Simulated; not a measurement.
# MnF2: further runs on a relaxed guess, part 2 of 3

This session takes a relaxed cell of MnF2 and sets out to compute bands, density of states and charges, tighten the relaxation and compute its phonons.

DFT PBE, scalar-relativistic, plane waves, PAW. Earlier steps stand in the parts before.

## Step 3: A stricter relaxation, on the response runs' mesh and smearing

The input, input.yaml:

```yaml
crystal:
  lattice:
    - [3.3432840138, 0.0, 0.0]
    - [-1.6716420069, 2.895368888, 0.0]
    - [0.0, 0.0, 5.0554759]
  atoms:
    - { symbol: Mn, position: [0.0, 0.0, 0.5], spin: 4.65 }
    - { symbol: F, position: [0.6666666667, 0.3333333333, 0.310073], spin: 0.11 }
    - { symbol: F, position: [0.3333333333, 0.6666666667, 0.689927], spin: 0.11 }
basis:
  ecutwfc: 420
kpoints:
  mp_grid: { grid: [12, 12, 6] }
hamiltonian:
  xc: pbe
scf:
  occupations: { method: gaussian, width: 0.02 }
output:
  forces: true
  stress: true
  eigenvalues: true
  populations: true
  write_density: true
  write_potential: true
  elf: true
  volumetric_format: npy
magnetization:
  spin_polarized: true
relax:
  adjacent_minimum: "off"
  f_tol: 0.001
  max_steps: 60
  cell: { stress_tol: 0.01 }
```

Run with:

```bash
$ dft run input.yaml --threads 1 --pin off --max-ram 3072MiB --backend cpu --events-out ev --progress --plain --runs-dir out
```

The log of the run:

```text
Warning: RAYON_NUM_THREADS=1 ignored (pool sized by the plan → 1); use --threads N
Engine: dft, x86_64-unknown-linux-gnu
Pseudopotentials: kind: paw
Pseudopotential: Mn, paw, valence charge 15, recommended cutoff 420 eV (normal), Mn.paw
Pseudopotential: F, paw, valence charge 7, recommended cutoff 420 eV (normal), F.paw
Functional definition: PBE
  parameter kappa = 0.804
  parameter beta = 0.06672455060314922
  exchange = pbe_x(kappa = kappa, mu = beta*pi^2/3)
  correlation = pbe_c(beta = beta)
Crystal: 3 atoms, lattice volume = 48.937 Å³
Basis set: ecut = 420 eV, 953 PW (Γ), exchange–correlation on 48×48×72 points (8 copies of the dense FFT grid, shifted against one another)
Bands: 21, of which v1, the nominal top of the filled ones, is band 15 counted from 1 (14 counted from 0)
Symmetry: 12 space group operations
Space group: P-3m1 (ITA 164), of the structure as read, at distance tolerance 3.7e-5 Å
Magnetic group: BNS 164.85 (UNI 1315), of the structure as read, at distance tolerance 3.7e-5 Å
k-points: 100 of 864
Non-local potential: Mn, projectors of the file, l = 0: 3, l = 1: 2, l = 2: 3, l = 3: 1
Non-local potential: F, projectors of the file, l = 0: 2, l = 1: 2, l = 2: 1
PAW form: soft (Blöchl's): semilocal exchange-correlation on the pseudo side does not see the compensation charge
PAW one-centre angular grid: Mn, 590 points (default); XC on 64 Gauss nodes
PAW one-centre angular grid: F, 110 points (default); XC on 64 Gauss nodes
Initial density: superposition of atomic densities (chi_scale 0.1, normalization cell, long waves kept (reshape's long-wave potential 0.25 eV rms))
Starting moments: Σ|m| = 4.87 μB on 3 of 3 sites
Initial wavefunctions: pseudopotential atomic-orbital guess
Functional: x = pbe(κ = 0.804, μ = 0.2195149727645171), c = pbe(β = 0.06672455060314922)
SCF iter   1: F=—  HF=-5523.901636 eV  |F-HF|=—  |Δ(HF+E_count)|=         —  Δρ=1.51e-1 (↑1.44e-1 ↓1.51e-1)  dr2=3.80e1  dr2_m=4.27e-1  M=5.000 μB ∫|m|=5.000 μB  β_m=0.30  ethr=3.10e-3  ⟨swp⟩=5.6  Hψ=18414  notcnv=0
Mixer restart at iter 1: flushing history
preconditioner: auto → none  [insulator: Δε(μ)=0.078 eV  Ē_g=12.854 eV  σ=0.020 eV  W_gap=0.99  n_scr=10 (ndim 8)  ℏωp=24.3 eV  f_vac=0.254  D(μ)=0.00/eV (n_scr^D=0)  ε∞_Penn≈4.6]
SCF iter   2: F=—  HF=-5514.391550 eV  |F-HF|=—  |Δ(HF+E_count)|=    9.51e0  Δρ=2.43e-2 (↑2.43e-2 ↓2.43e-2)  dr2=3.89e-1  dr2_m=9.04e-2  M=5.000 μB ∫|m|=5.000 μB  β_m=0.30  ethr=3.10e-3  ⟨swp⟩=4.0  Hψ=11913  notcnv=0  defer=306
SCF iter   3: F=—  HF=-5515.363549 eV  |F-HF|=—  |Δ(HF+E_count)|=   9.72e-1  Δρ=1.78e-2 (↑1.59e-2 ↓1.78e-2)  dr2=1.53e-1  dr2_m=5.99e-2  M=5.000 μB ∫|m|=5.000 μB  β_m=0.58  ethr=1.34e-3  ⟨swp⟩=3.0  Hψ=8539  notcnv=0  defer=306
SCF iter   4: F=—  HF=-5516.686165 eV  |F-HF|=—  |Δ(HF+E_count)|=         —  Δρ=7.29e-3 (↑3.31e-3 ↓7.29e-3)  dr2=2.43e-2  dr2_m=9.61e-3  M=5.000 μB ∫|m|=5.001 μB  β_m=0.58  ethr=5.26e-4  ⟨swp⟩=2.6  Hψ=8611  notcnv=0  defer=306
Mixer restart at iter 4: flushing history
SCF iter   5: F=—  HF=-5516.757688 eV  |F-HF|=—  |Δ(HF+E_count)|=   7.15e-2  Δρ=4.18e-3 (↑4.18e-3 ↓2.74e-3)  dr2=2.98e-3  dr2_m=3.76e-3  M=5.000 μB ∫|m|=5.001 μB  β_m=0.69  ethr=8.37e-5  ⟨swp⟩=2.7  Hψ=7683  notcnv=0  defer=306
SCF iter   6: F=—  HF=-5516.766711 eV  |F-HF|=—  |Δ(HF+E_count)|=   9.02e-3  Δρ=2.54e-3 (↑8.65e-4 ↓2.54e-3)  dr2=4.92e-3  dr2_m=3.56e-4  M=5.000 μB ∫|m|=5.001 μB  β_m=0.67  ethr=1.03e-5  ⟨swp⟩=2.2  Hψ=8937  notcnv=0  defer=306
SCF iter   7: F=—  HF=-5516.769225 eV  |F-HF|=—  |Δ(HF+E_count)|=   2.51e-3  Δρ=3.49e-4 (↑3.49e-4 ↓1.09e-4)  dr2=6.57e-5  dr2_m=8.38e-6  M=5.000 μB ∫|m|=5.001 μB  β_m=0.60  ethr=1.03e-5  ⟨swp⟩=2.1  Hψ=7331  notcnv=0  defer=306
SCF iter   8: F=—  HF=-5516.769191 eV  |F-HF|=—  |Δ(HF+E_count)|=   3.42e-5  Δρ=1.20e-4 (↑1.20e-4 ↓6.53e-5)  dr2=1.14e-5  dr2_m=9.94e-7  M=5.000 μB ∫|m|=5.001 μB  β_m=0.74  ethr=2.26e-7  ⟨swp⟩=2.0  Hψ=7414  notcnv=0  defer=306
SCF iter   9: F=—  HF=-5516.769225 eV  |F-HF|=—  |Δ(HF+E_count)|=   3.47e-5  Δρ=2.69e-5 (↑4.38e-6 ↓2.69e-5)  dr2=2.68e-7  dr2_m=6.97e-8  M=5.000 μB ∫|m|=5.000 μB  β_m=0.80  ethr=3.94e-8  ⟨swp⟩=2.0  Hψ=6300  notcnv=0  defer=306
SCF iter  10: F=—  HF=-5516.769226 eV  |F-HF|=—  |Δ(HF+E_count)|=   1.79e-7  Δρ=6.04e-6 (↑2.37e-6 ↓6.04e-6)  dr2=2.55e-8  dr2_m=3.02e-9  M=5.000 μB ∫|m|=5.000 μB  β_m=0.90  ethr=9.24e-10  ⟨swp⟩=2.0  Hψ=6067  notcnv=0  defer=306
SCF iter  11: F=-5516.769226 eV  HF=-5516.769226 eV  |F-HF|=6.46e-10  |Δ(HF+E_count)|=   1.88e-8  Δρ=9.53e-7 (↑8.31e-7 ↓9.53e-7)  dr2=6.63e-10  dr2_m=1.27e-10  M=5.000 μB ∫|m|=5.000 μB  ethr=8.80e-11  ⟨swp⟩=7.9  Hψ=26211  notcnv=0
SCF 1 converged in 11 iterations: F = -5516.769226 eV  dr2 = 6.63e-10
relax step   1: F+E_penalty+E_count = -5516.76922554 eV  Δ(F+E_penalty+E_count) = +0.000e0 eV  max|allowed force component| = 3.822e-4 eV/Å  Δτ_max = 0.0000 Å  P = +0.013 GPa  Ω = 48.937 Å³  (11 SCF iters, dr2 threshold 1.00e-7 eV, accepted)
[... from here on, the SCF cycles and remarks between the steps are left out ...]
relax step   2: F+E_penalty+E_count = -5516.76909543 eV  Δ(F+E_penalty+E_count) = +1.301e-4 eV  max|allowed force component| = 7.468e-5 eV/Å  Δτ_max = 0.0007 Å  P = +0.006 GPa  Ω = 48.978 Å³  energy of the carried Pulay correction = -1.390e-4 eV  (6 SCF iters, dr2 threshold 4.28e-9 eV, accepted)
relax step   3: F+E_penalty+E_count = -5516.76882247 eV  Δ(F+E_penalty+E_count) = +2.730e-4 eV  max|allowed force component| = 2.401e-4 eV/Å  Δτ_max = 0.0015 Å  P = -0.003 GPa  Ω = 49.060 Å³  energy of the carried Pulay correction = -4.192e-4 eV  (8 SCF iters, dr2 threshold 1.78e-9 eV, accepted)
relax step   4: F+E_penalty+E_count = -5516.76927023 eV  Δ(F+E_penalty+E_count) = -4.478e-4 eV  max|allowed force component| = 2.476e-4 eV/Å  Δτ_max = 0.0000 Å  P = +0.014 GPa  Ω = 49.060 Å³  stress off target by 2.98e-2 GPa  SCF on the basis re-selected at this cell (its energy is not comparable with the rows above)  (8 SCF iters)
relax step   5: F+E_penalty+E_count = -5516.76894444 eV  Δ(F+E_penalty+E_count) = +3.258e-4 eV  max|allowed force component| = 1.160e-4 eV/Å  Δτ_max = 0.0020 Å  P = +0.001 GPa  Ω = 49.159 Å³  energy of the carried Pulay correction = -3.360e-4 eV  (8 SCF iters, dr2 threshold 2.22e-9 eV, accepted)
relax step   6: F+E_penalty+E_count = -5516.76927580 eV  Δ(F+E_penalty+E_count) = -3.314e-4 eV  max|allowed force component| = 9.365e-5 eV/Å  Δτ_max = 0.0000 Å  P = +0.015 GPa  Ω = 49.159 Å³  stress off target by 2.61e-2 GPa  SCF on the basis re-selected at this cell (its energy is not comparable with the rows above)  (8 SCF iters)
relax step   7: F+E_penalty+E_count = -5516.76900024 eV  Δ(F+E_penalty+E_count) = +2.756e-4 eV  max|allowed force component| = 1.844e-4 eV/Å  Δτ_max = 0.0016 Å  P = +0.002 GPa  Ω = 49.243 Å³  energy of the carried Pulay correction = -2.824e-4 eV  (8 SCF iters, dr2 threshold 1.71e-9 eV, accepted)
relax step   8: F+E_penalty+E_count = -5516.76929679 eV  Δ(F+E_penalty+E_count) = -2.965e-4 eV  max|allowed force component| = 1.929e-4 eV/Å  Δτ_max = 0.0000 Å  P = +0.013 GPa  Ω = 49.243 Å³  stress off target by 2.18e-2 GPa  SCF on the basis re-selected at this cell (its energy is not comparable with the rows above)  (8 SCF iters)
relax step   9: F+E_penalty+E_count = -5516.76907000 eV  Δ(F+E_penalty+E_count) = +2.268e-4 eV  max|allowed force component| = 1.099e-4 eV/Å  Δτ_max = 0.0013 Å  P = +0.006 GPa  Ω = 49.312 Å³  energy of the carried Pulay correction = -2.322e-4 eV  (8 SCF iters, dr2 threshold 1.19e-9 eV, accepted)
relax step  10: F+E_penalty+E_count = -5516.76899291 eV  Δ(F+E_penalty+E_count) = +7.710e-5 eV  max|allowed force component| = 1.047e-4 eV/Å  Δτ_max = 0.0004 Å  P = +0.001 GPa  Ω = 49.335 Å³  energy of the carried Pulay correction = -3.097e-4 eV  (9 SCF iters, accepted)
relax step  11: F+E_penalty+E_count = -5516.76932975 eV  Δ(F+E_penalty+E_count) = -3.368e-4 eV  max|allowed force component| = 9.233e-5 eV/Å  Δτ_max = 0.0000 Å  P = +0.007 GPa  Ω = 49.335 Å³  stress off target by 1.66e-2 GPa  SCF on the basis re-selected at this cell (its energy is not comparable with the rows above)  (8 SCF iters)
relax step  12: F+E_penalty+E_count = -5516.76910323 eV  Δ(F+E_penalty+E_count) = +2.265e-4 eV  max|allowed force component| = 1.134e-4 eV/Å  Δτ_max = 0.0013 Å  P = +0.001 GPa  Ω = 49.403 Å³  energy of the carried Pulay correction = -2.305e-4 eV  (8 SCF iters, dr2 threshold 6.89e-10 eV, accepted)
relax step  13: F+E_penalty+E_count = -5516.76904812 eV  Δ(F+E_penalty+E_count) = +5.512e-5 eV  max|allowed force component| = 2.252e-5 eV/Å  Δτ_max = 0.0003 Å  P = -0.000 GPa  Ω = 49.420 Å³  energy of the carried Pulay correction = -2.858e-4 eV  (9 SCF iters, accepted)
relax step  14: F+E_penalty+E_count = -5516.76931979 eV  Δ(F+E_penalty+E_count) = -2.717e-4 eV  max|allowed force component| = 2.218e-5 eV/Å  Δτ_max = 0.0000 Å  P = +0.003 GPa  Ω = 49.420 Å³  stress off target by 1.18e-2 GPa  SCF on the basis re-selected at this cell (its energy is not comparable with the rows above)  (8 SCF iters)
relax step  15: F+E_penalty+E_count = -5516.76912138 eV  Δ(F+E_penalty+E_count) = +1.984e-4 eV  max|allowed force component| = 1.794e-5 eV/Å  Δτ_max = 0.0011 Å  P = -0.000 GPa  Ω = 49.479 Å³  energy of the carried Pulay correction = -2.008e-4 eV  (8 SCF iters, dr2 threshold 3.45e-10 eV, accepted)
relax step  16: F+E_penalty+E_count = -5516.76933210 eV  Δ(F+E_penalty+E_count) = -2.107e-4 eV  max|allowed force component| = 1.432e-5 eV/Å  Δτ_max = 0.0000 Å  P = +0.002 GPa  Ω = 49.479 Å³  stress off target by 9.05e-3 GPa  SCF on the basis re-selected at this cell (its energy is not comparable with the rows above)  (7 SCF iters)
basis re-selected at this cell: Δ(F+E_penalty+E_count) = -2.107e-4 eV, ΔP = +0.002 GPa vs the last step (what re-selecting the basis moved, of the pressure what is left beyond the Pulay correction that the steps carried, after the strain that the cell walked since its last selection, with what the two solves' SCF thresholds leave and, on support functions, any second-order correction that the steps lacked; it is no measure of the basis error at this ecutwfc). This SCF's stress stands 9.05e-3 GPa from its target on what of the cell is left free (relax.cell.stress_tol is 1.00e-2 GPa) and its largest allowed force component is 1.43e-5 eV/Å (relax.f_tol is 1.00e-3 eV/Å): within both
SCF converged after 7 iterations
Magnetization: 5.0000 μB (17.0000 up, 12.0000 down)
Absolute magnetization: 5.0005 μB (∫|ρ↑−ρ↓|, with the PAW one-centre terms)
Spin contamination: 0.0034 ħ² per cell (⟨S²⟩ above its minimum at these occupations)
Per-site moments (μB) at R_I (Å): [(4.2258608306029295, 0.8893012120829841), (0.10298207722826153, 0.8893012120829843), (0.10298207722826162, 0.8893012120829841)]
Free energy (F): -5516.769332 eV
Harris-Foulkes:  -5516.769332 eV  (|F-HF|=1.82e-12)
Internal energy: -5516.769332 eV  (E = F + TS)
E sigma→0 (E₀):  -5516.769332 eV
Fermi energy:    5.034938 eV
--- Per-component energies (eV) ---
  E_band       = -481.514201
  E_kinetic    = 710.022757
  E_local      = -4594.384694  (includes V_loc(G=0)·N_el)
  E_nonlocal   = 403.631794
  E_hartree    = 1894.299439
  E_xc         = -268.902595
  E_vxc        = -344.072721  (∫ρ·V_xc dr)
  E_paw        = -1710.623094  (= ΣΔE_a)
  E_vpaw       = -445.314320  (= ΣTr[D̂ρ^β])
  E_aug_tail   = 0.004080  (compensation charges beyond the density's cutoff)
  E_ewald      = -1950.817018
  E_smearing   = -0.000000  (= −TS)
  E_closure    = -0.000000  (closes the sum)
  Σ components = -5516.769332   (vs F -5516.769332, Δ=0.00e0)
--- Forces (eV/Å), atoms counted from 1 ---
  atom   1  Mn     0.00000000     0.00000000     0.00000000
  atom   2  F      0.00000000     0.00000000    -0.00001432
  atom   3  F     -0.00000000     0.00000000     0.00001432
  max |Σ_I F_I| component: 5.08e-21 eV/Å
--- Stress (GPa, compression-positive) ---
       -0.001999       0.000000      -0.000000
        0.000000      -0.001999       0.000000
       -0.000000       0.000000       0.009050
  P = ⅓ Tr σ = 0.0017 GPa (0.017 kbar)
--- Band table (eV; the first three rows and the last of 200) ---
  k-point 0 ↑: bands = ["-76.7401", "-45.5754", "-45.4682", "-45.4682", "-19.6894", "-19.0615", "-2.0499", "-1.9959", "-1.9959", "-0.3437", "-0.3437", "0.0754", "2.2242", "2.2242", "2.7434", "4.0873", "4.0873", "5.9739", "10.5013", "13.1878", "18.0686"]
  k-point 1 ↑: bands = ["-76.7401", "-45.5754", "-45.4682", "-45.4682", "-19.6851", "-19.0663", "-2.0070", "-1.9939", "-1.9939", "-0.3468", "-0.3468", "-0.0133", "2.2235", "2.2235", "2.7451", "4.0895", "4.0895", "6.1846", "9.9883", "13.7348", "18.0905"]
  k-point 2 ↑: bands = ["-76.7401", "-45.5754", "-45.4682", "-45.4682", "-19.6764", "-19.0762", "-1.9904", "-1.9904", "-1.9121", "-0.3540", "-0.3540", "-0.1963", "2.2220", "2.2220", "2.7482", "4.0937", "4.0937", "6.7236", "9.0619", "14.7087", "18.1364"]
  k-point 99 ↓: bands = ["-71.6702", "-40.6202", "-40.5147", "-40.5147", "-19.0620", "-19.0620", "-1.6891", "-1.6202", "-1.6202", "-0.5593", "-0.1049", "-0.1049", "6.7129", "6.9338", "6.9338", "7.6586", "7.6586", "12.9635", "13.7203", "14.6081", "14.6081"]
--- Relaxed structure (10 steps of the walk, 10 accepted, 6 SCFs on fresh bases) ---
  F+E_penalty+E_count = -5516.76933210 eV   max|allowed force component| = 1.432e-5 eV/Å   (the final SCF, on the basis selected at the relaxed cell)
  cell:  # Å, volume = 49.4794 Å³
    - [3.3429772226520917, 2.3471423024245393e-33, 4.7886583449597945e-18]
    - [-1.6714886113260459, 2.8951031990894593, -2.3943291724798965e-18]
    - [7.241067990760984e-18, 1.5527668503453535e-32, 5.112423493334982]
  atoms:
    - { symbol: Mn, position: [1.925929944387236e-34, 5.909788657110162e-35, 0.5] }
    - { symbol: F, position: [0.6666666666666666, 0.3333333333333333, 0.3121141257698747] }
    - { symbol: F, position: [0.3333333333333333, 0.6666666666666666, 0.6878858742301251] }
--- Löwdin populations: 3 sites ---
  site symbol       q [e]    m [muB]
     0     Mn     13.6079     4.7400
     1      F      7.6450     0.1202
     2      F      7.6450     0.1202
  spilling = 0.003518 (of n_electrons = 29.000000)
```

Run time: 4.8 min. Hardware: 1 thread of Intel Xeon Platinum 8259CL at 2.50GHz (Skylake/Cascade Lake), shared host; peak memory 0.52 GiB.

Relaxation path:

| step | energy from step 1 (eV/cell) | largest force component (eV/Å) | pressure (GPa) | volume (Å³) |
| --- | --- | --- | --- | --- |
| 1 | 0.0000 | 0.0004 | 0.01 | 48.94 |
| 2 | 0.0001 | 0.0001 | 0.01 | 48.98 |
| 3 | 0.0004 | 0.0002 | 0.00 | 49.06 |
| 4 | 0.0000 | 0.0002 | 0.01 | 49.06 |
| 5 | 0.0003 | 0.0001 | 0.00 | 49.16 |
| 6 | 0.0000 | 0.0001 | 0.01 | 49.16 |
| 7 | 0.0002 | 0.0002 | 0.00 | 49.24 |
| 8 | -0.0001 | 0.0002 | 0.01 | 49.24 |
| 9 | 0.0002 | 0.0001 | 0.01 | 49.31 |
| 10 | 0.0002 | 0.0001 | 0.00 | 49.33 |
| 11 | -0.0001 | 0.0001 | 0.01 | 49.33 |
| 12 | 0.0001 | 0.0001 | 0.00 | 49.40 |
| 13 | 0.0002 | 0.0000 | 0.00 | 49.42 |
| 14 | -0.0001 | 0.0000 | 0.00 | 49.42 |
| 15 | 0.0001 | 0.0000 | 0.00 | 49.48 |
| 16 | -0.0001 | 0.0000 | 0.00 | 49.48 |

Step 1 is the start. Steps 4, 6, 8, 11, 14, 16 each repeat the geometry before them on a plane-wave basis chosen anew, so the energy can jump there without any move.

|  | before | after | change |
| --- | --- | --- | --- |
| a (Å) | 3.343 | 3.343 | 0.0 % |
| b (Å) | 3.343 | 3.343 | 0.0 % |
| c (Å) | 5.055 | 5.112 | +1.1 % |
| volume (Å³/atom) | 16.31 | 16.49 | +1.1 % |
| shortest distance (Å) | 2.156 | 2.156 | 0.0 % |
| space group (0.01 Å) | P-3m1 | P-3m1 | same |

The run keeps the 12 symmetry operations of the start, so it could not have lowered the symmetry.

Per atom:

```tsv
atom	moment in the atom's sphere (μB)	Löwdin electrons
Mn1	4.23	13.61
F2	0.10	7.65
F3	0.10	7.65
```

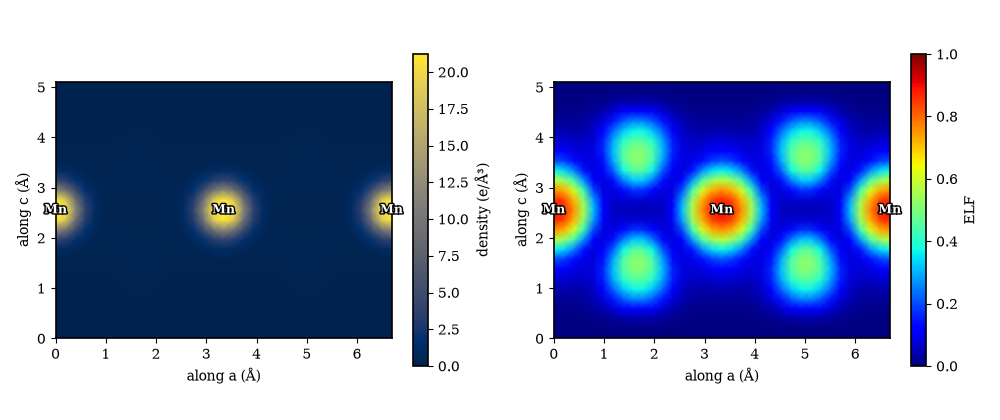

Density (left) and ELF (right) in a lattice plane of the grid's cell (edges 3.34 and 5.11 Å, at 0.000 of the third edge), which holds Mn. Only atoms in the plane are labelled; the density scale stops at 21.23 e/Å³. Both are smooth fields of the valence electrons: close to the nuclei they are not physical.

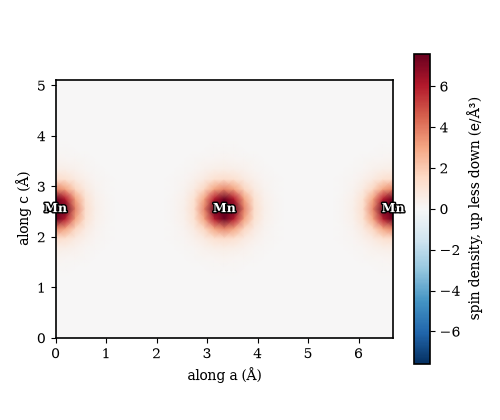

Spin density in a lattice plane of the grid's cell (edges 3.34 and 5.11 Å, at 0.000 of the third edge), which holds Mn.

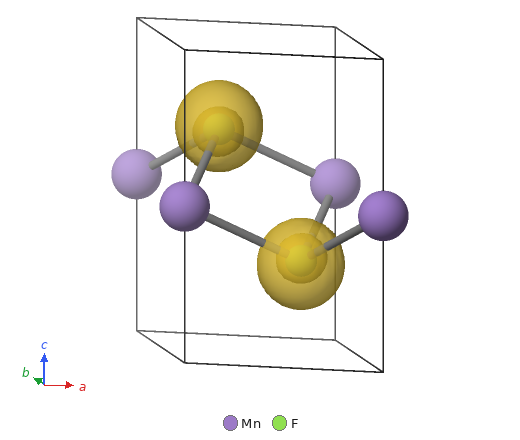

Surface of ELF = 0.77, drawn in one cell.

Outside the cores ELF peaks at 0.83 in the shell around F, 0.6 Å from F.

(Part 2 of 3 ends here.)
